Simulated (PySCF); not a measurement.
# C₇H₁₈N₂Si: what the fields show

Input file:

```
{"job": {"kind": "nmr", "xc": "PBE0", "basis": "pcSseg-1"}, "charge": 0, "multiplicity": 1}
C      2.977272     0.307726     1.000960
N      2.608620     0.104255    -0.376257
C      3.692224    -0.295102    -1.233304
Si     1.059624     0.617563    -0.959064
N     -0.169967    -0.013702     0.087710
C     -0.205065    -1.424344     0.390906
C     -1.325181     0.750849     0.494930
C     -2.604659     0.421255    -0.240671
C     -3.517775    -0.662023     0.255430
C     -3.926833     0.775620     0.370998
H      3.711749     1.128389     1.130101
H      3.427022    -0.605259     1.435056
H      2.085537     0.551109     1.598679
H      3.329563    -0.472617    -2.256592
H      4.495484     0.467159    -1.290693
H      4.160395    -1.232805    -0.876177
H      1.038242     0.132393    -2.378414
H      0.803892     2.096148    -0.953739
H     -0.433152    -1.591749     1.460593
H     -0.957956    -1.981092    -0.197605
H      0.781298    -1.870311     0.190734
H     -1.098268     1.820880     0.354434
H     -1.501053     0.610291     1.581824
H     -2.528009     0.528861    -1.328862
H     -4.026288    -1.293791    -0.477795
H     -3.232977    -1.185123     1.173265
H     -4.718843     1.148888    -0.282867
H     -3.919507     1.231269     1.366167
```

Run with:

```sh
OMP_NUM_THREADS=1 python probes_run.py task.json out
```

Geometry: PBE0-D3(BJ)/def2-SVP.

Theory: PBE0/pcSseg-1, SCF density, gas phase, non-relativistic in PySCF 2.14.0.

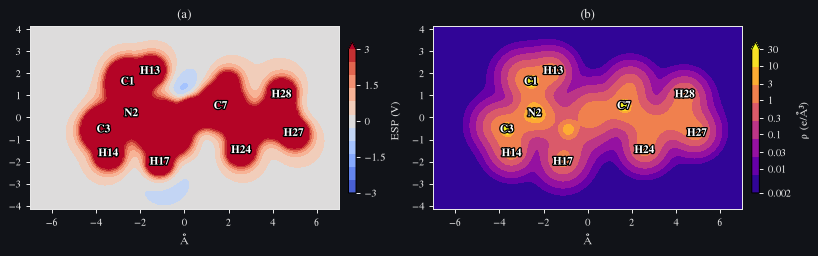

Figure 1. (a) molecular electrostatic potential; (b) total electron density on the plane of atoms N2, C1 and H13.

Describe what can be read from this map.

Answer.
- The plane passes through C, N and H nuclei.
- C–N (1.44 Å): ρ is about 1.9 e/Å³ halfway.
- C–H (1.10 Å): the density is about 2 e/Å³ at the midpoint.
- In this plane, outside the dense part of the molecule, the potential is most negative (−0.9 V) near N5, which lies off the plane.

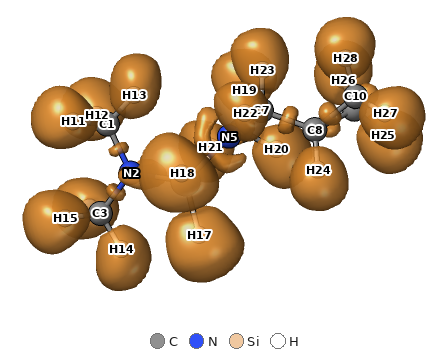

Figure 2. Isosurface of the electron localisation function at 0.85 (orange), seen at an oblique angle. Core shells and regions of very low density are left out.

Describe the localisation domains.

Answer. The ELF exceeds this value in four regions between bonded C–C atoms (shared pairs), four regions between bonded C–N atoms (shared pairs), two regions between bonded N–Si atoms (shared pairs) and 18 regions around hydrogen nuclei. Profiles from the grid: C–N (1.44 Å): the ELF peaks at about 0.90 between the atoms, as expected for localised, covalent bonding. C–C (1.50 Å): the ELF peaks at about 0.90 between the atoms; localised, covalent bonding.

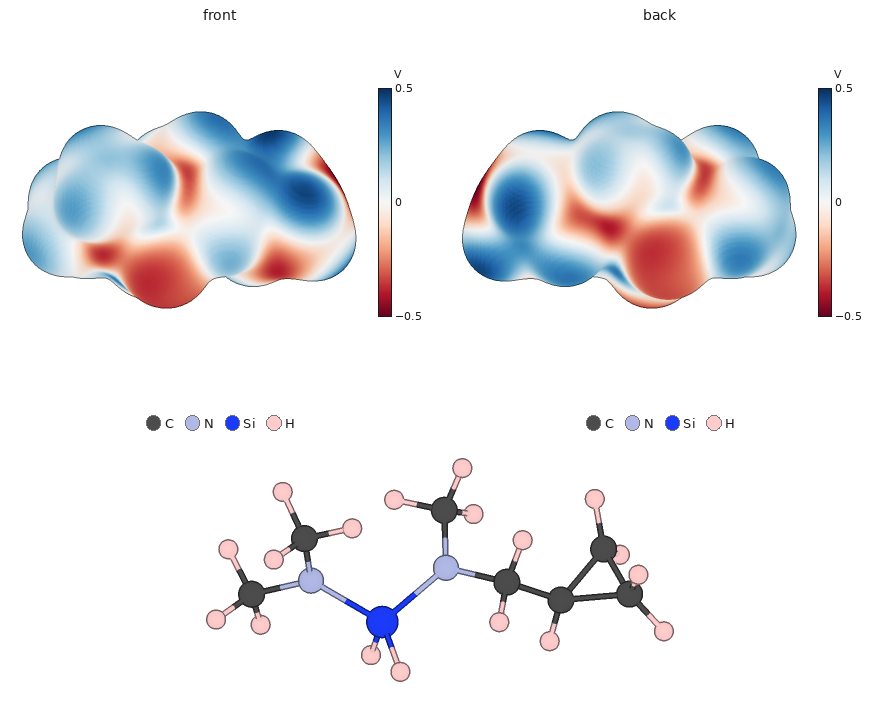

Figure 3. The molecular electrostatic potential painted on the density surface at 0.001 e/bohr³, seen from the front and from behind; the colour scale runs from red (negative) to blue (positive). The bare structure is drawn below in the same view.

Where is the surface potential most negative and most positive?

Answer. The most negative region (about −0.5 V, or −12 kcal/mol for a unit charge) lies over C9 and C10, the most positive (about +0.5 V, or +12 kcal/mol for a unit charge) over H25, H26, H27 and H28.

Cost: the PBE0/pcSseg-1 NMR shielding run behind this (28 atoms in its input) took 95 s on one thread of Arm Neoverse V1, with a peak memory of 1.3 GiB. The host was shared with other jobs, which can slow a run.
